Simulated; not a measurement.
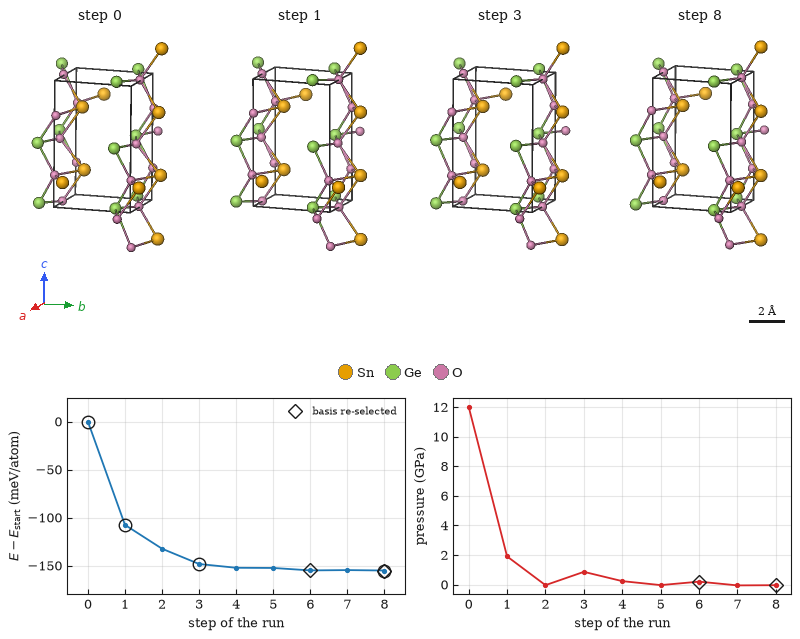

Frames of a relaxation of crystalline SnGeO$_{2}$ (a generated structure, set up in P1) (coarse preliminary run), marked on the history of the run. The picture is a ball-and-stick view of the cell of the calculation, seen slightly off an axis.

Level of theory: DFT PBE, scalar-relativistic, plane waves, PAW. (plane-wave cutoff 420 eV; k-point mesh 4 × 4 × 2; occupations gaussian; smearing width 0.1 eV; no spin polarisation; cell and atoms relaxed; force threshold 0.025 eV/Å; at most 60 steps)

What happens along the run?

Over 6 accepted moves (8 points after the start) the energy falls by 155 meV per atom. Largest force component: 3.2 eV/Å at the start, 0.017 eV/Å at the end. Pressure: 12.03 GPa at the start and −0.04 GPa at the end. The SCF was repeated twice at an unchanged geometry on a basis and grid sized afresh for the cell, which shifted the energy by 2.6 meV per atom at most. The atom that moves furthest relative to the cell is an O atom (0.28 Å along [−1 1 0]). By element the largest moves are O 0.28 Å, Ge 0.20 Å, Sn 0.15 Å. Cell: a 3.662 → 3.716 Å (+1.5 %), b 4.740 → 4.827 Å (+1.8 %), c 7.451 → 7.583 Å (+1.8 %), α 89.4° → 89.8°, β 91.4° → 90.0°, γ 88.6° → 89.9°. Volume +5.2 %. Among the contacts that change: Ge–O 1.793 → 2.103 Å, O–Sn 1.925 → 2.224 Å, Ge–O 2.450 → 2.197 Å, Ge–O 1.879 → 2.109 Å. Among the angles between lasting bonds that change: O–Ge–O 136.3° → 123.1°, Ge–O–Ge 136.3° → 123.1°, O–Sn–O 126.1° → 113.3°. The space group stays P1 (No. 1). From step 0 to 1: a Sn atom moves most (0.19 Å), volume +1.1 %, energy −108 meV per atom. From step 1 to 3: an O atom moves most (0.15 Å), volume +5.3 %, energy −40.7 meV per atom. From step 3 to 8: a Ge atom moves most (0.12 Å), volume −1.1 %, energy −6.8 meV per atom.

```
step  E − E(0), meV/atom  largest force component, eV/Å  pressure, GPa  volume, Å³/atom                      note
   0                0.00                         3.2026          12.03           16.158                          
   1             -107.56                         0.9759           1.91           16.330                          
   2             -132.36                         0.5446          -0.03           17.022                          
   3             -148.28                         0.1791           0.87           17.188                          
   4             -152.21                         0.0502           0.24           16.858                          
   5             -152.40                         0.0096          -0.03           16.850                          
   6             -154.95                         0.0100           0.20           16.850  same geometry, new basis
   7             -154.62                         0.0174          -0.05           17.001                          
   8             -155.05                         0.0175          -0.04           17.001  same geometry, new basis
```

Limits of the set-up: layers or molecules are held without a dispersion correction, so their spacing is unreliable.

Cost: the PBE cell relaxation behind this (8 atoms in its input) took 2.1 min (wall time) on one thread of Arm Neoverse V2, with a peak memory of 0.41 GiB. The command was `dft run input.yaml --threads 1 --pin off --max-ram 3072MiB --backend cpu --events-out ev --progress --plain --runs-dir out`. The host was shared, so the time is rough. The program was a development build.
